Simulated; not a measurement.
## Calibrating PBE-D4/def2-TZVPP on fluorocarbon molecules

The dipole moment in D of 6 fluorocarbon molecules: x at PBE-D4/def2-TZVPP, y as measured (NIST CCCBDB). Shapes, held fixed at every level: PBE0-D4/def2-TZVP. Programs: an electronic-structure code.

| molecule | x (D) | y (D) |
| --- | --- | --- |
| C2H2F2 (vinylidene fluoride) | 0.99 | 1.38 |
| C2HF3 (trifluoroethylene) | 1.09 | ? |
| CHF3 (trifluoromethane) | 1.43 | 1.65 |
| CH2F2 (difluoromethane) | 1.72 | 1.97 |
| C2H4F2 (1,1-difluoroethane) | 2.05 | 2.27 |
| C2H3F3 (1,1,1-trifluoroethane) | 2.14 | 2.32 |

Q: Fit y = c + s·x to the known rows and predict y for C2HF3.

A: 
1. Means of the 5 rows: x = 1.6660, y = 1.918.
2. Σ(Δx)² = 0.88772, Σ(Δx·Δy) = 0.75546, so the slope is 0.75546/0.88772 = 0.85101.
3. Intercept: 1.918 − (0.85101) × 1.6660 = 0.500. The largest residual of the fit is 0.067.
4. C2HF3: 0.500 + 0.85101 × 1.09 = 1.43 D.

The measured value is 1.40 D, so the prediction is off by +0.03 D, within the largest residual. Uncorrected, PBE-D4/def2-TZVPP misses it by -0.31 D, and the other rows by 0.25 on average. With references in doubt, neither the misses nor the line can be laid on the level alone. Left out in turn, the other rows are missed by 0.05 D on average, so much of the error is systematic among these molecules. The tabulated value of C2HF3 is in doubt (older tables, estimates, or at odds with other calculations) and kept here.

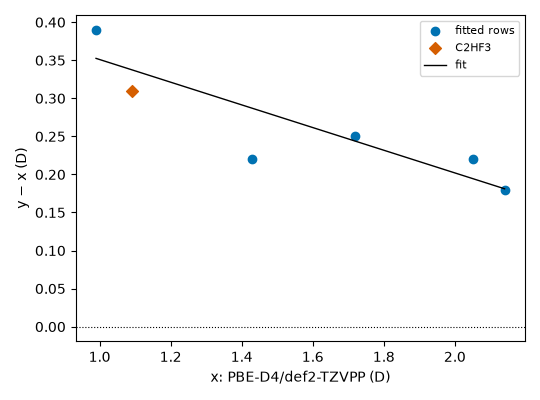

The correction y − x against x, with the fitted line and the withheld molecule.

Timing: 6 timed runs behind this (PBE-D4/def2-TZVPP single point; inputs of 5 to 8 atoms) took 0.5 to 2.6 s of wall time each (median 1.3 s), on 2 to 4 threads of Arm Neoverse V2 (where recorded). Some hosts were shared, so the times are rough. The program was a development build.
